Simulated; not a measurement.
Geometry relaxation of BH3OF

The run: geometry relaxation of BH3OF, multiplicity 2. Method and program: UHF/def2-SVP.

The input holds or restrains some coordinates. It belongs to a series of runs on one base structure; here: pulled along the bonds that form and break, towards end A. Figures and captions count atoms from 1; the log counts them from 0 in places.

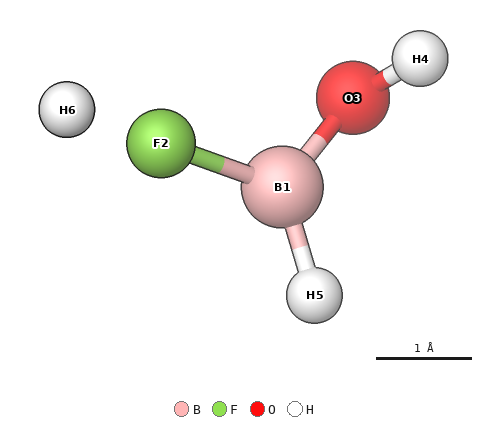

Figure 1. The starting structure (ball-and-stick view, seen at a tilt; atoms are numbered from 1 in the order of the input).

The input
```yaml
crystal:
  periodic: [false, false, false]
  atoms:
    - { symbol: B, position_ang: [0.0, 0.0, 0.0] }
    - { symbol: F, position_ang: [0.0, 0.0, 1.57] }
    - { symbol: O, position_ang: [1.2211, 0.0, -0.705] }
    - { symbol: H, position_ang: [1.5209, -0.9519, -0.8599] }
    - { symbol: H, position_ang: [-1.0305, 0.0, -0.595] }
    - { symbol: H, position_ang: [0.0, 0.0, 2.79] }
magnetization:
  spin_polarized: true
  initial_magnetization: 1
basis:
  gaussian: { orbitals: def2-SVP }
hamiltonian:
  xc: hf
relax:
  f_tol: 0.15
  max_steps: 25
  restrain:
    - { distance: [1, 5], at: 2.12, k: 30.0 }
    - { distance: [0, 1], at: 1.32, k: 30.0 }
output:
  orbitals: {}
```

Run on 1 thread of Arm Neoverse V1, 24 GiB of memory available, shared host.

Launched with:
```bash
dft run input.yaml --threads 1 --pin off --max-ram 2048MiB --backend cpu --events-out ev --progress --plain --runs-dir out
```

Log
```
The last accepted step is kept in [file] (removed where the run ends without a failure and the disk answers)
Engine: dft, aarch64-unknown-linux-gnu
Functional definition: HF
  exchange = exact_x
  correlation = 0
614 factors; integrals over basis functions are off by at most 3.7e-4 eV
mean field evaluation 1: about -5452.2608 eV, gradient 2.4e1 eV
mean field evaluation 2: about -5452.3398 eV, gradient 2.4e1 eV
mean field evaluation 4: about -5455.1277 eV, gradient 2.6e0 eV
mean field evaluation 8: about -5455.2380 eV, gradient 1.3e-1 eV
mean field -5455.23817686 eV, -200.4763053065 hartree, gradient 1.5e-5 eV, S^2 0.753847; 0 other end points of the search recorded, 0 dependent functions left out
the calculation of the forces begins
reference -5455.23817686 eV, -200.4763053065 hartree; 13, 12 occupied and 44, 45 virtual orbitals, 614 factors
relax step   1: F+E_penalty+E_count = -5455.23817686 eV  Δ(F+E_penalty+E_count) = +0.000e0 eV  max|allowed force component| = 9.158e0 eV/Å  E_restraint = 13.08750000 eV  max|allowed force component, restraints' pulls added| = 4.366e1 eV/Å  Δτ_max = 0.0000 Å  (46 SCF iters, accepted)
  distance F 1 - H 5 = 1.2200 Å
  distance B 0 - F 1 = 1.5700 Å
these checks for a lower state are left out or cut short: starts, cluster_reference, orbital_swaps, neighbouring_geometries, increment
614 factors; integrals over basis functions are off by at most 3.7e-4 eV
mean field evaluation 16: about -5457.2913 eV, gradient 5.6e-1 eV
mean field -5457.44729032 eV, -200.5574887284 hartree, gradient 1.2e-5 eV, S^2 0.750719; 0 other end points of the search recorded, 0 dependent functions left out
[... from here on the field's lines of each further geometry are left out, up to the last ...]
relax step   2: F+E_penalty+E_count = -5457.44729032 eV  Δ(F+E_penalty+E_count) = -2.209e0 eV  max|allowed force component| = 4.713e0 eV/Å  E_restraint = 3.97341294 eV  max|allowed force component, restraints' pulls added| = 2.230e1 eV/Å  Δτ_max = 0.1964 Å  (40 SCF iters, accepted)
relax step   3: F+E_penalty+E_count = -5457.99327681 eV  Δ(F+E_penalty+E_count) = -5.460e-1 eV  max|allowed force component| = 2.561e0 eV/Å  E_restraint = 0.40259460 eV  max|allowed force component, restraints' pulls added| = 5.405e0 eV/Å  Δτ_max = 0.1949 Å  (33 SCF iters, accepted)
relax step   4: F+E_penalty+E_count = -5458.17687090 eV  Δ(F+E_penalty+E_count) = -1.836e-1 eV  max|allowed force component| = 9.330e-1 eV/Å  E_restraint = 0.00369597 eV  max|allowed force component, restraints' pulls added| = 9.415e-1 eV/Å  Δτ_max = 0.1894 Å  (34 SCF iters, accepted)
relax step   5: F+E_penalty+E_count = -5458.07662169 eV  Δ(F+E_penalty+E_count) = +1.002e-1 eV  max|allowed force component| = 2.009e0 eV/Å  E_restraint = 0.01653154 eV  max|allowed force component, restraints' pulls added| = 2.047e0 eV/Å  Δτ_max = 0.1317 Å  (34 SCF iters, rejected (line search))
relax step   6: F+E_penalty+E_count = -5458.21779336 eV  Δ(F+E_penalty+E_count) = -4.092e-2 eV  max|allowed force component| = 4.641e-1 eV/Å  E_restraint = 0.00448041 eV  max|allowed force component, restraints' pulls added| = 2.486e-1 eV/Å  Δτ_max = 0.0659 Å  (34 SCF iters, accepted)
relax step   7: F+E_penalty+E_count = -5458.26962743 eV  Δ(F+E_penalty+E_count) = -5.183e-2 eV  max|allowed force component| = 4.631e-1 eV/Å  E_restraint = 0.00493716 eV  max|allowed force component, restraints' pulls added| = 4.619e-1 eV/Å  Δτ_max = 0.1000 Å  (35 SCF iters, accepted)
relax step   8: F+E_penalty+E_count = -5458.24875462 eV  Δ(F+E_penalty+E_count) = +2.087e-2 eV  max|allowed force component| = 2.539e0 eV/Å  E_restraint = 0.00758317 eV  max|allowed force component, restraints' pulls added| = 2.539e0 eV/Å  Δτ_max = 0.1381 Å  (34 SCF iters, rejected (line search))
relax step   9: F+E_penalty+E_count = -5458.32732608 eV  Δ(F+E_penalty+E_count) = -5.770e-2 eV  max|allowed force component| = 9.182e-1 eV/Å  E_restraint = 0.00483790 eV  max|allowed force component, restraints' pulls added| = 9.182e-1 eV/Å  Δτ_max = 0.0689 Å  (35 SCF iters, accepted)
relax step  10: F+E_penalty+E_count = -5458.41863130 eV  Δ(F+E_penalty+E_count) = -9.131e-2 eV  max|allowed force component| = 1.141e0 eV/Å  E_restraint = 0.00518062 eV  max|allowed force component, restraints' pulls added| = 1.141e0 eV/Å  Δτ_max = 0.0750 Å  (35 SCF iters, accepted)
relax step  11: F+E_penalty+E_count = -5458.55299299 eV  Δ(F+E_penalty+E_count) = -1.344e-1 eV  max|allowed force component| = 9.555e-1 eV/Å  E_restraint = 0.00502036 eV  max|allowed force component, restraints' pulls added| = 9.555e-1 eV/Å  Δτ_max = 0.1125 Å  (34 SCF iters, accepted)
relax step  12: F+E_penalty+E_count = -5458.63598423 eV  Δ(F+E_penalty+E_count) = -8.299e-2 eV  max|allowed force component| = 5.813e-1 eV/Å  E_restraint = 0.00689015 eV  max|allowed force component, restraints' pulls added| = 5.813e-1 eV/Å  Δτ_max = 0.1687 Å  (33 SCF iters, accepted)
relax step  13: F+E_penalty+E_count = -5458.66982852 eV  Δ(F+E_penalty+E_count) = -3.384e-2 eV  max|allowed force component| = 4.587e-1 eV/Å  E_restraint = 0.00320930 eV  max|allowed force component, restraints' pulls added| = 4.394e-1 eV/Å  Δτ_max = 0.1435 Å  (34 SCF iters, accepted)
the calculation of the forces begins
reference -5458.67293808 eV, -200.6025304530 hartree; 13, 12 occupied and 44, 45 virtual orbitals, 614 factors
relax step  14: F+E_penalty+E_count = -5458.67293808 eV  Δ(F+E_penalty+E_count) = -3.110e-3 eV  max|allowed force component| = 4.577e-1 eV/Å  E_restraint = 0.00371519 eV  max|allowed force component, restraints' pulls added| = 1.177e-1 eV/Å  Δτ_max = 0.0267 Å  (35 SCF iters, accepted)
  distance F 1 - H 5 = 2.1356 Å
  distance B 0 - F 1 = 1.3220 Å
```

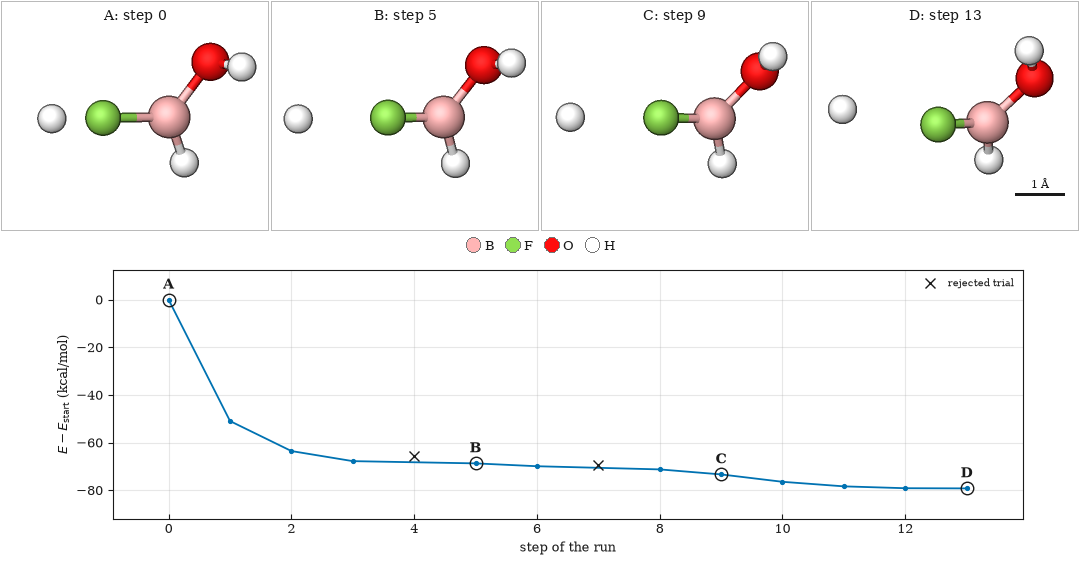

Figure 2. Frames of the restrained relaxation (ball-and-stick view, seen at a tilt) above the curves, on which the letters mark them (the first geometry is step 0 here and step 1 in the log).

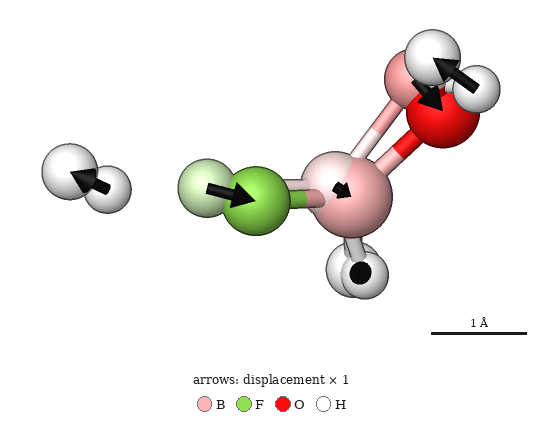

Figure 3. Start (faint) and end (solid) with the displacements as black arrows, at true length (ball-and-stick view, seen at a tilt). The two geometries are laid on each other by the best rigid fit. The largest move after the best rigid fit is that of H4, 0.57 Å. By element the largest moves are H 0.57 Å, F 0.53 Å, O 0.45 Å, B 0.20 Å. Among the contacts that change: B1–F2 1.570 → 1.322 Å, B1–O3 1.410 → 1.331 Å, O3–H4 1.010 → 0.947 Å. Among the angles that change: B1–O3–H4 109.5° → 114.8°. After 13 geometry steps the energy has fallen by 79.2 kcal/mol. The largest force component goes from 9.2 to 0.46 eV/Å. The line search rejected the trial steps at points 4, 7 (counted from 0) and went back. (Atoms are counted from 1 in the order of the input.)

```
614 factors; integrals over basis functions are off by at most 5.5e-4 eV
mean field -5458.67293808 eV, -200.6025304530 hartree, gradient 7.6e-5 eV, S^2 0.750100; 1 other end points of the search recorded, 0 dependent functions left out
the calculation of the forces begins
reference -5458.67293808 eV, -200.6025304530 hartree; 13, 12 occupied and 44, 45 virtual orbitals, 614 factors
Total energy: -5458.67293808 eV, -200.6025304530 hartree
Atom 0 at    -0.077713    -0.086141    -0.162368 Å, force    -0.104160     0.044843    -0.099733 eV/Å
Atom 1 at    -0.021818    -0.322880     1.137091 Å, force    -0.045196    -0.106693    -0.281198 eV/Å
Atom 2 at     0.997960    -0.304451    -0.915948 Å, force     0.102544    -0.018910    -0.075259 eV/Å
Atom 3 at     1.753467    -0.626646    -0.445198 Å, force     0.001035     0.000502    -0.008044 eV/Å
Atom 4 at    -1.089621     0.320015    -0.643082 Å, force     0.008565    -0.003346     0.006575 eV/Å
Atom 5 at     0.149225     0.068203     3.229605 Å, force     0.037212     0.083604     0.457658 eV/Å
Dipole moment:     0.214965    -0.076628    -0.024865 e Å
```

Trajectory as extended XYZ (Å, eV, eV/Å), 14 frames, from step=1 to step=14
```
6
Properties=species:S:1:pos:R:3:forces:R:3 step=1 energy=-5455.23818
B     0.0000    0.0000    0.0000    2.5853   0.1395   1.5931
F     0.0000    0.0000    1.5700    0.0631  -0.0118  -9.1577
O     1.2211    0.0000   -0.7050   -1.7956  -2.9796   1.6903
H     1.5209   -0.9519   -0.8599   -0.6083   2.8077   0.4009
H    -1.0305    0.0000   -0.5950   -0.2484   0.0511   0.6083
H     0.0000    0.0000    2.7900    0.0040  -0.0068   4.8651
6
Properties=species:S:1:pos:R:3:forces:R:3 step=2 energy=-5457.44729
B     0.0136   -0.0006   -0.0238    1.0453   0.0355   1.6602
F     0.0021   -0.0003    1.3736    0.0829   0.0262  -4.7129
O     1.2134   -0.0194   -0.6923   -0.7350  -1.6551   0.6337
H     1.5165   -0.9327   -0.8552   -0.2267   1.5216   0.1639
H    -1.0340    0.0012   -0.5870   -0.1646   0.0724   0.1420
H    -0.0001   -0.0002    2.9848   -0.0019  -0.0006   2.1131
6
Properties=species:S:1:pos:R:3:forces:R:3 step=3 energy=-5457.99328
B     0.0198   -0.0025   -0.0491   -0.0232  -0.0281  -2.5610
F     0.0049    0.0013    1.2129   -0.0453   0.0860   2.3823
O     1.2075   -0.0363   -0.6938    0.0554  -0.4069  -0.2264
H     1.5185   -0.9184   -0.8561    0.1781   0.2691  -0.1007
H    -1.0376    0.0039   -0.5935   -0.1631   0.0803  -0.3014
H    -0.0016    0.0001    3.1797   -0.0019  -0.0003   0.8073
6
Properties=species:S:1:pos:R:3:forces:R:3 step=4 energy=-5458.17687
B     0.0118   -0.0524   -0.0906    0.0601   0.9330   0.1731
F    -0.0002    0.0145    1.2333   -0.0157  -0.2580  -0.7914
O     1.2001   -0.0506   -0.7424   -0.3189  -0.5947   0.1475
H     1.5590   -0.9108   -0.9110    0.2161   0.1675  -0.0777
H    -1.0435    0.0324   -0.6572    0.0613  -0.2486   0.0822
H    -0.0158    0.0150    3.3679   -0.0029   0.0008   0.4663
6
Properties=species:S:1:pos:R:3:forces:R:3 step=5 energy=-5458.07662 accepted=F
B     0.0250    0.0783   -0.1006    0.1040  -2.0092   0.2694
F    -0.0010   -0.0336    1.2295    0.0009   0.6255  -1.0651
O     1.2187   -0.0492   -0.7399   -0.4362   0.4781   0.1485
H     1.5203   -0.9334   -0.8973    0.0146   0.1597   0.0434
H    -1.0416   -0.0282   -0.6701    0.3181   0.7368   0.1610
H    -0.0100    0.0142    3.3785   -0.0014   0.0090   0.4428
6
Properties=species:S:1:pos:R:3:forces:R:3 step=6 energy=-5458.21779
B     0.0000   -0.0080   -0.1014    0.1461  -0.0732  -0.0381
F     0.0011    0.0020    1.2166   -0.0333  -0.0262  -0.3839
O     1.1774   -0.0688   -0.7624   -0.2199  -0.2486  -0.1603
H     1.5941   -0.9145   -0.8554    0.0830   0.2262   0.1287
H    -1.0621    0.0358   -0.6510    0.0236   0.1215  -0.0105
H     0.0010    0.0017    3.3537    0.0005   0.0003   0.4641
6
Properties=species:S:1:pos:R:3:forces:R:3 step=7 energy=-5458.26963
B    -0.0193    0.0051   -0.1164    0.3190  -0.3872  -0.0605
F     0.0072   -0.0077    1.1999   -0.0431  -0.0262  -0.2367
O     1.1382   -0.1006   -0.8016   -0.2053  -0.3334  -0.4276
H     1.6498   -0.9009   -0.7734   -0.0635   0.4619   0.3310
H    -1.0868    0.0659   -0.6461   -0.0109   0.2860  -0.0693
H     0.0225   -0.0137    3.3377    0.0038  -0.0010   0.4631
6
Properties=species:S:1:pos:R:3:forces:R:3 step=8 energy=-5458.24875 accepted=F
B    -0.0459    0.0432   -0.1380    0.7284  -1.1904  -0.1219
F     0.0139   -0.0193    1.1736   -0.0491   0.1336   0.0126
O     1.0844   -0.1435   -0.8533    1.3143  -2.0568  -0.0898
H     1.7281   -0.8906   -0.6602   -1.9390   2.5391  -0.0530
H    -1.1225    0.0973   -0.6370   -0.0636   0.5788  -0.2047
H     0.0534   -0.0389    3.3150    0.0090  -0.0043   0.4568
6
Properties=species:S:1:pos:R:3:forces:R:3 step=9 energy=-5458.32733
B    -0.0304    0.0066   -0.1261    0.4193  -0.4591  -0.0618
F     0.0152   -0.0253    1.1904   -0.0288  -0.0539  -0.2450
O     1.1100   -0.1241   -0.8341   -0.0005  -0.7525  -0.4053
H     1.6835   -0.8836   -0.7158   -0.3854   0.9182   0.3308
H    -1.1011    0.0930   -0.6425   -0.0093   0.3456  -0.0814
H     0.0343   -0.0184    3.3282    0.0047   0.0017   0.4627
6
Properties=species:S:1:pos:R:3:forces:R:3 step=10 energy=-5458.41863
B    -0.0392   -0.0025   -0.1340    0.3943  -0.3987  -0.1365
F     0.0258   -0.0632    1.1819    0.0055  -0.1008  -0.2789
O     1.0771   -0.1573   -0.8712    0.2030  -0.9992  -0.1996
H     1.7143   -0.8492   -0.6567   -0.6337   1.1411   0.1976
H    -1.1104    0.1330   -0.6395    0.0264   0.3468  -0.0441
H     0.0439   -0.0126    3.3197    0.0045   0.0109   0.4614
6
Properties=species:S:1:pos:R:3:forces:R:3 step=11 energy=-5458.55299
B    -0.0463   -0.0333   -0.1367    0.1151  -0.1737  -0.2782
F     0.0288   -0.1754    1.1743    0.0547  -0.1586  -0.3731
O     1.0388   -0.2014   -0.9078    0.3680  -0.9005   0.1011
H     1.7438   -0.7815   -0.5996   -0.6852   0.9555   0.0083
H    -1.1081    0.2092   -0.6327    0.1413   0.2336   0.0819
H     0.0545    0.0305    3.3025    0.0061   0.0438   0.4600
6
Properties=species:S:1:pos:R:3:forces:R:3 step=12 energy=-5458.63598
B    -0.0472   -0.0671   -0.1305   -0.2595  -0.0815  -0.1729
F     0.0229   -0.3437    1.1641    0.0729  -0.1186  -0.5535
O     1.0163   -0.2248   -0.9229    0.4486  -0.5588   0.1751
H     1.7600   -0.7156   -0.5689   -0.5525   0.5813  -0.0743
H    -1.0956    0.2924   -0.5983    0.2830   0.0832   0.1765
H     0.0550    0.1071    3.2565    0.0074   0.0944   0.4490
6
Properties=species:S:1:pos:R:3:forces:R:3 step=13 energy=-5458.66983
B    -0.0809   -0.0883   -0.1573    0.3285  -0.0397  -0.2795
F    -0.0235   -0.3494    1.1400   -0.0694  -0.0876  -0.4522
O     1.0068   -0.2953   -0.9177   -0.4394   0.0942   0.1779
H     1.7582   -0.6315   -0.4526    0.0453  -0.0165   0.0468
H    -1.0934    0.3295   -0.6350    0.0983  -0.0433   0.0483
H     0.1442    0.0831    3.2228    0.0368   0.0930   0.4587
6
Properties=species:S:1:pos:R:3:forces:R:3 step=14 energy=-5458.67294
B    -0.0777   -0.0861   -0.1624   -0.1042   0.0448  -0.0997
F    -0.0218   -0.3229    1.1371   -0.0452  -0.1067  -0.2812
O     0.9980   -0.3045   -0.9159    0.1025  -0.0189  -0.0753
H     1.7535   -0.6266   -0.4452    0.0010   0.0005  -0.0080
H    -1.0896    0.3200   -0.6431    0.0086  -0.0033   0.0066
H     0.1492    0.0682    3.2296    0.0372   0.0836   0.4577
```

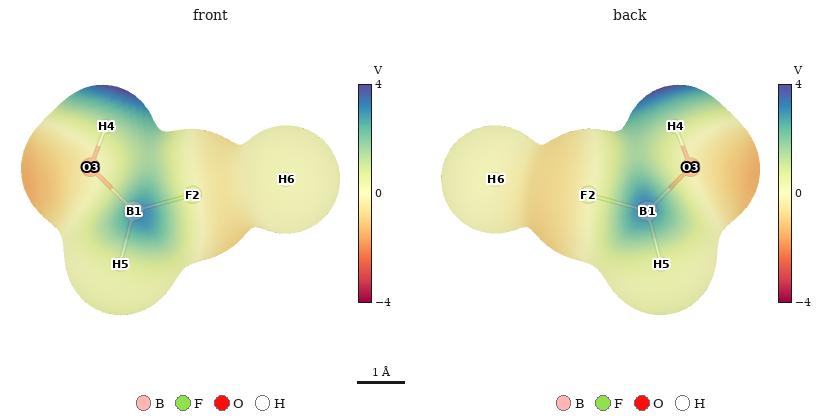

Figure 4. The molecular electrostatic potential painted on the density surface at 0.004 e/bohr³, seen face on and from behind; the colour scale runs from red (negative) to blue (positive).

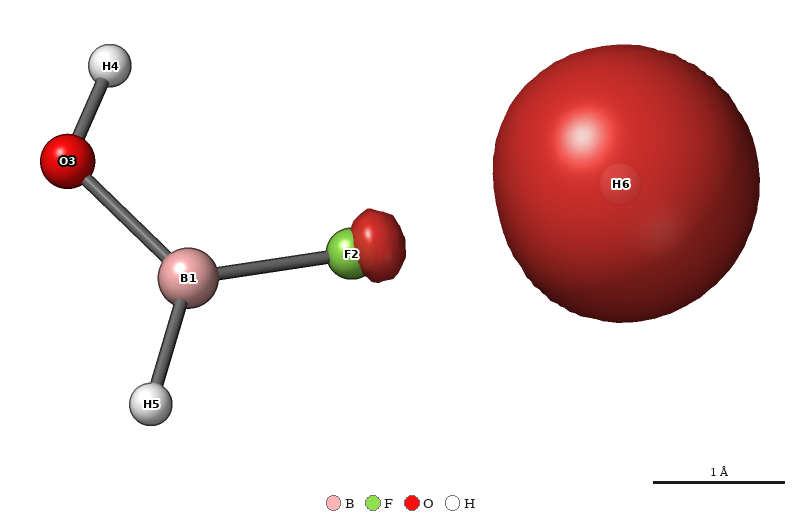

Figure 5. Isosurfaces of the spin density (α minus β) at +0.04 (red) and −0.04 e/Å³ (blue), seen at a tilt. The unpaired spin (1 electron) lies mostly on H6 (about 1.0), in electrons by Hirshfeld's partition. Only one sign reaches the isovalue.

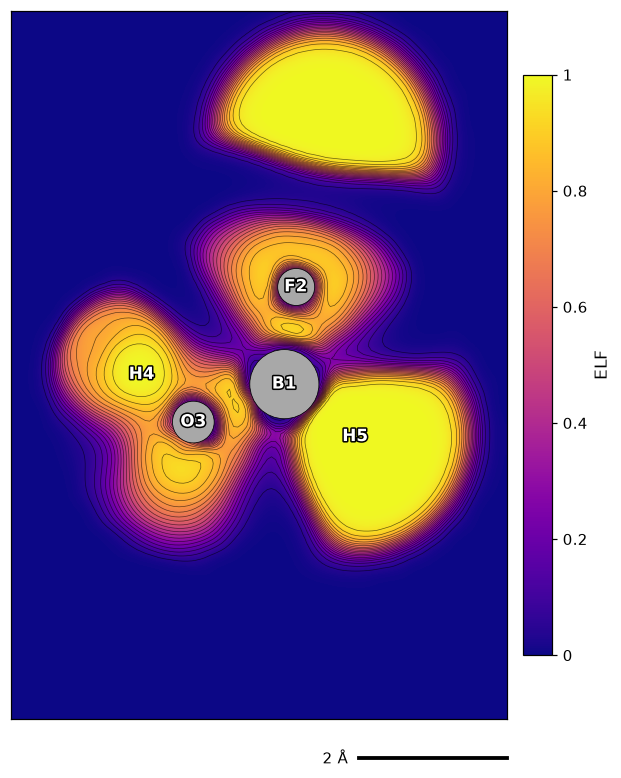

Figure 6. ELF on the plane of atoms B1, O3 and H4. Grey discs, where drawn, cover atomic cores. B–F (1.32 Å): the ELF peaks at about 0.90 between the atoms, which marks a shared but strongly polarised pair. O–H (0.95 Å): the ELF climbs to about 1 towards the hydrogen, as it does in any bond to H; a covalent bond by its length.

Key numbers

| quantity | value |
| --- | --- |
| outcome | converged under the restraints of the input |
| total energy | −5458.6729 eV |
| mean-field energy | −5458.6729 eV |
| ⟨S²⟩ | 0.750 |
| largest force (length of the vector) at the end, held atoms and coordinates included | 0.467 eV/Å |
| wall time | 11 s |
| peak memory | 0.11 GiB |
